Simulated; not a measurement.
```sh
dft run in.yaml --threads 2 --pin off --events-out ev --progress --plain --max-ram 4352MiB
```

```yaml
crystal:
  periodic: [false, false, false]
  atoms:
    - {symbol: B, position_ang: [-1.035789, 0.266813, -0.596467]}
    - {symbol: B, position_ang: [0.176839, -0.233842, 0.279330]}
    - {symbol: S, position_ang: [1.421837, -0.875486, 1.298863]}
    - {symbol: H, position_ang: [-1.257038, -0.224304, -1.666246]}
    - {symbol: H, position_ang: [-1.744043, 1.150322, -0.206119]}
    - {symbol: H, position_ang: [2.438204, -0.083503, 0.890648]}
basis:
  gaussian: {orbitals: def2-TZVPP}
magnetization: {spin_polarized: true, initial_magnetization: 1}
correlation: {method: ccsd_t}
scf: {omitted_lower_state_checks: [cluster_reference]}
```

Describe the molecule in this file.

The molecule is B2H3S. Its SMILES string is `B[B]S`. It has no ring. Among its groups: B–H bond. The point group is Cs. It is an open-shell species. Coordination: 1 B trigonal planar; 1 B linear; 1 S bent.

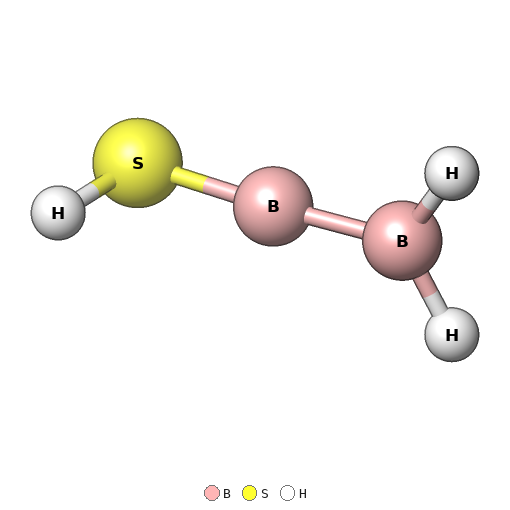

Timing: the CCSD(T)/def2-TZVPP run behind this (6 atoms in its input) took 34 s of wall time on 2 threads of Arm Neoverse V2. The host was shared with other jobs. The program was a development build.
